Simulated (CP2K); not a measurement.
# UBLYP-D3(BJ)/DZVP-MOLOPT-SR-GTH (core potential) run of CH4ClGeO (SMILES [CH3][Ge]([OH])[Cl])

What is the vertical ionisation energy of CH4ClGeO at UBLYP-D3(BJ)/DZVP-MOLOPT-SR-GTH (core potential)? 

Program for the calculation: CP2K 2026.2.

3 further runs of the same task are left out: 3 set aside as unsound or not needed.

### 1 The system as given

The species is CH4ClGeO (8 atoms), meant as a doublet with charge 0. As SMILES, `[CH3][Ge]([OH])[Cl]`. The coordinates come from a PBE0-D4/def2-TZVP relaxation. This is one conformer, not always the lowest.

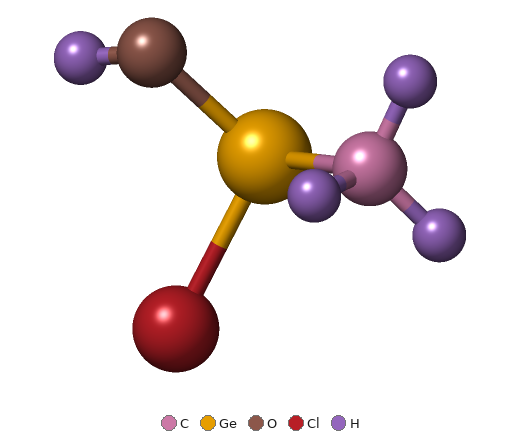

Viewed from a chosen angle; carbon pink, germanium amber, oxygen brown, chlorine red, hydrogen purple.

### 2 A single-point energy at UBLYP-D3(BJ)/DZVP-MOLOPT-SR-GTH (core potential)

File gas.inp:

```
&global
    project_name gas
    run_type ENERGY
    print_level MEDIUM
&end global
&force_eval
    method QS
    &dft
        basis_set_file_name BASIS_MOLOPT
        potential_file_name GTH_POTENTIALS
        charge 0
        multiplicity 2
        spin_polarized T
        &qs
            method GPW
            eps_default 1.0E-10
        &end qs
        &mgrid
            cutoff 400
            rel_cutoff 50
            ngrids 4
        &end mgrid
        &poisson
            periodic NONE
            poisson_solver MULTIPOLE
        &end poisson
        &scf
            scf_guess ATOMIC
            eps_scf 1.0E-05
            max_scf 40
            &ot ON
                minimizer DIIS
                preconditioner FULL_ALL
            &end ot
            &outer_scf
                eps_scf 1.0E-05
                max_scf 2
            &end outer_scf
        &end scf
        &xc
            &xc_functional BLYP
            &end xc_functional
            &vdw_potential
                potential_type PAIR_POTENTIAL
                &pair_potential
                    type DFTD3(BJ)
                    parameter_file_name dftd3.dat
                    reference_functional BLYP
                    r_cutoff 15
                &end pair_potential
            &end vdw_potential
        &end xc
        &print
            &moments
                periodic F
                reference COM
                max_moment 1
            &end moments
            &mo_cubes
                nlumo 2
                nhomo -1
                write_cube F
            &end mo_cubes
            &hirshfeld OFF
            &end hirshfeld
        &end print
    &end dft
    &subsys
        &cell
            abc [angstrom] 9.2 11.3 9.5
            periodic NONE
        &end cell
        &coord
            C      4.840100     7.173600     5.074750
            Ge     4.108600     5.385000     5.393350
            O      5.484700     4.433900     6.000650
            Cl     3.523000     4.506400     3.481250
            H      5.189600     7.590900     6.018750
            H      5.677000     7.061100     4.383050
            H      4.075300     7.814700     4.639750
            H      5.354700     3.485300     5.917750
        &end coord
        &kind C
            basis_set DZVP-MOLOPT-SR-GTH-q4
            potential GTH-BLYP-q4
        &end kind
        &kind Ge
            basis_set DZVP-MOLOPT-SR-GTH-q4
            potential GTH-BLYP-q4
        &end kind
        &kind O
            basis_set DZVP-MOLOPT-SR-GTH-q6
            potential GTH-BLYP-q6
        &end kind
        &kind Cl
            basis_set DZVP-MOLOPT-SR-GTH-q7
            potential GTH-BLYP-q7
        &end kind
        &kind H
            basis_set DZVP-MOLOPT-SR-GTH-q1
            potential GTH-BLYP-q1
        &end kind
    &end subsys
&end force_eval
```

Started as:

```sh
$ OMP_NUM_THREADS=1 cp2k.psmp -i gas.inp -o gas.out
```

The program printed:

```text
CP2K| version string:                                       CP2K version 2026.2
[...]
 GLOBAL| Method name                                                        CP2K
[...]
 GLOBAL| Run type                                                         ENERGY
[...]
 DFT| Spin unrestricted (spin-polarized) Kohn-Sham calculation               UKS
 DFT| Multiplicity                                                             2
[...]
 DFT| Charge                                                                   0
[...]
 FUNCTIONAL| BECKE88:
 FUNCTIONAL| LYP:
[...]
 QS| Method:                                                                 GPW
[...]
 QS| Density cutoff [a.u.]:                                                200.0
[...]
 QS| Relative density cutoff [a.u.]:                                        25.0
[...]
                             - Atoms:                                          8
[...]
                             - Spherical basis functions:                     72
[...]
 Number of electrons:                                                         13
[...]
     1 OT DIIS     0.15E+00    3.7     0.11694395       -40.5081357937 -4.05E+01
[...]
    20 OT DIIS     0.15E+00    4.2     0.00000733       -42.9218507958 -4.99E-08
  *** SCF run converged in    20 steps ***
[...]
  Overlap energy of the core charge distribution:               0.00000107640358
  Self energy of the core charge distribution:               -102.78468518783693
  Core Hamiltonian energy:                                     27.95203113295834
  Hartree energy:                                              42.61165984242076
  Exchange-correlation energy:                                -10.68717804155301
  Dispersion energy:                                           -0.01367961814900
  Total energy:                                               -42.92185079575626
[...]
                     Mulliken Population Analysis
 #  Atom  Element  Kind  Atomic population (alpha,beta) Net charge  Spin moment
       1     C        1         2.256850     2.084771    -0.341621     0.172080
       2     Ge       2         1.902077     1.292763     0.805160     0.609314
       3     O        3         3.296608     3.182812    -0.479420     0.113796
       4     Cl       4         3.719090     3.609916    -0.329006     0.109174
       5     H        5         0.463635     0.468256     0.068109    -0.004622
       6     H        5         0.469007     0.457369     0.073623     0.011638
       7     H        5         0.463818     0.468462     0.067720    -0.004644
       8     H        5         0.428915     0.435651     0.135434    -0.006736
 # Total charge and spin       13.000000    12.000000    -0.000000     1.000000
[...]
  Dipole moment [Debye]
    X= -0.1647600E+00 Y=  0.9809177E+00 Z=  0.1186497E+01  Total=      1.5482636
[...]
 HOMO - LUMO gap [eV] :    3.330276
 ENERGY| Total FORCE_EVAL ( QS ) energy [hartree]            -42.921850795756257
[...]
```

It took 92 s on 1 thread of Intel Xeon at 2.70GHz, shared host; peak memory 1.1 GiB.

### 3 The singlet cation, same level

File molecule.xyz:

```xyz
8

C      0.070000     1.235100    -0.045900
Ge    -0.661500    -0.553500     0.272700
O      0.714600    -1.504600     0.880000
Cl    -1.247100    -1.432100    -1.639400
H      0.419500     1.652400     0.898100
H      0.906900     1.122600    -0.737600
H     -0.694800     1.876200    -0.480900
H      0.584600    -2.453200     0.797100
```

File run.inp:

```
&GLOBAL
    PROJECT run
    RUN_TYPE ENERGY
    PRINT_LEVEL MEDIUM
&END GLOBAL

&FORCE_EVAL
    METHOD Quickstep
    &DFT
        BASIS_SET_FILE_NAME BASIS_MOLOPT
        POTENTIAL_FILE_NAME GTH_POTENTIALS
        CHARGE 1
        ! Quickstep
        &QS
            METHOD GPW
            EPS_DEFAULT 1.0E-10
        &END QS
        ! plane-wave cutoff in Ry
        &MGRID
            CUTOFF 400
            REL_CUTOFF 50
            NGRIDS 4
        &END MGRID
        ! no periodic images
        &POISSON
            PERIODIC NONE
            POISSON_SOLVER MULTIPOLE
        &END POISSON
        ! SCF settings
        &SCF
            SCF_GUESS ATOMIC
            EPS_SCF 1.0E-06
            MAX_SCF 150
            ADDED_MOS 5
            &DIAGONALIZATION
                ALGORITHM STANDARD
            &END DIAGONALIZATION
            &MIXING
                METHOD BROYDEN_MIXING
                ALPHA 0.3
                NBUFFER 8
            &END MIXING
        &END SCF
        &XC
            &XC_FUNCTIONAL BLYP
            &END XC_FUNCTIONAL
            &VDW_POTENTIAL
                POTENTIAL_TYPE PAIR_POTENTIAL
                &PAIR_POTENTIAL
                    TYPE DFTD3(BJ)
                    PARAMETER_FILE_NAME dftd3.dat
                    REFERENCE_FUNCTIONAL BLYP
                    R_CUTOFF 15
                &END PAIR_POTENTIAL
            &END VDW_POTENTIAL
        &END XC
        &PRINT
            &MOMENTS
                PERIODIC F
                REFERENCE COM
                MAX_MOMENT 1
            &END MOMENTS
            &MO ON
                ENERGIES T
                OCCUPATION_NUMBERS T
                NDIGITS 6
                &EACH
                    QS_SCF 0
                &END EACH
                ADD_LAST NUMERIC
            &END MO
            &HIRSHFELD OFF
            &END HIRSHFELD
        &END PRINT
    &END DFT
    ! atoms, cell and kinds
    &SUBSYS
        &CELL
            ABC 9.2 11.3 9.5
            PERIODIC NONE
        &END CELL
        &TOPOLOGY
            COORD_FILE_NAME molecule.xyz
            COORD_FILE_FORMAT XYZ
            &CENTER_COORDINATES
            &END CENTER_COORDINATES
        &END TOPOLOGY
        &KIND C
            BASIS_SET DZVP-MOLOPT-SR-GTH-q4
            POTENTIAL GTH-BLYP-q4
        &END KIND
        &KIND Ge
            BASIS_SET DZVP-MOLOPT-SR-GTH-q4
            POTENTIAL GTH-BLYP-q4
        &END KIND
        &KIND O
            BASIS_SET DZVP-MOLOPT-SR-GTH-q6
            POTENTIAL GTH-BLYP-q6
        &END KIND
        &KIND Cl
            BASIS_SET DZVP-MOLOPT-SR-GTH-q7
            POTENTIAL GTH-BLYP-q7
        &END KIND
        &KIND H
            BASIS_SET DZVP-MOLOPT-SR-GTH-q1
            POTENTIAL GTH-BLYP-q1
        &END KIND
    &END SUBSYS
&END FORCE_EVAL
```

Started as:

```sh
$ OMP_NUM_THREADS=1 cp2k.psmp -i run.inp > run.out 2>&1
```

The program printed, cut to the lines that bear on the results:

```text
CP2K| version string:                                       CP2K version 2026.2
[...]
 GLOBAL| Method name                                                        CP2K
[...]
 GLOBAL| Run type                                                         ENERGY
[...]
 DFT| Spin restricted Kohn-Sham (RKS) calculation                            RKS
 DFT| Multiplicity                                                             1
[...]
 DFT| Charge                                                                   1
[...]
 FUNCTIONAL| BECKE88:
 FUNCTIONAL| LYP:
[...]
 QS| Method:                                                                 GPW
[...]
 QS| Density cutoff [a.u.]:                                                200.0
[...]
 QS| Relative density cutoff [a.u.]:                                        25.0
[...]
                             - Atoms:                                          8
[...]
                             - Spherical basis functions:                     72
[...]
 Number of electrons:                                                         24
[...]
     1 NoMix/Diag. 0.30E+00    2.0     0.90914431       -41.7014026190 -4.17E+01
[...]
    22 Broy./Diag. 0.30E+00    3.2     0.00000047       -42.6264260687 -1.21E-06
  *** SCF run converged in    22 steps ***
[...]
  Overlap energy of the core charge distribution:               0.00000107640358
  Self energy of the core charge distribution:               -102.78468518783693
  Core Hamiltonian energy:                                     27.45701414558080
  Hartree energy:                                              43.05188906565429
  Exchange-correlation energy:                                -10.33696555037303
  Dispersion energy:                                           -0.01367961814900
  Total energy:                                               -42.62642606872029
[...]
                     Mulliken Population Analysis
 #  Atom  Element  Kind  Atomic population                           Net charge
       1     C        1          4.215490                             -0.215490
       2     Ge       2          2.881348                              1.118652
       3     O        3          6.347719                             -0.347719
[...]
  Dipole moment [Debye]
    X= -0.6567394E-01 Y=  0.1789024E+01 Z=  0.1554015E+01  Total=      2.3706287
 ENERGY| Total FORCE_EVAL ( QS ) energy [hartree]            -42.626426068720292
[...]
```

Wall time 74 s (1 thread of Intel Xeon at 2.70GHz, shared host); peak memory 1.5 GiB.

### 4 Outcome

At UBLYP-D3(BJ)/DZVP-MOLOPT-SR-GTH (core potential):

```
                                            quantity          value
                      doublet CH4ClGeO: total energy   -42.92185 Eh
                     doublet CH4ClGeO: dipole moment         1.55 D
doublet CH4ClGeO: HOMO energy (highest over α and β)       -4.91 eV
 doublet CH4ClGeO: LUMO energy (lowest over α and β)       -3.61 eV
                 doublet CH4ClGeO: dispersion energy  -35.92 kJ/mol
                              doublet CH4ClGeO: ⟨S²⟩          0.752
                        singlet cation: total energy   -42.62643 Eh
                         singlet cation: HOMO energy      -13.02 eV
                         singlet cation: LUMO energy      -11.06 eV
                       singlet cation: HOMO–LUMO gap        1.96 eV
                   singlet cation: dispersion energy  -35.92 kJ/mol
  vertical ionisation energy (to the singlet cation)       8.039 eV
```

**Reading.** Removing an electron at fixed nuclei costs 8.04 eV (185 kcal/mol). Only the singlet of the ionised species was computed; a triplet could lie lower.
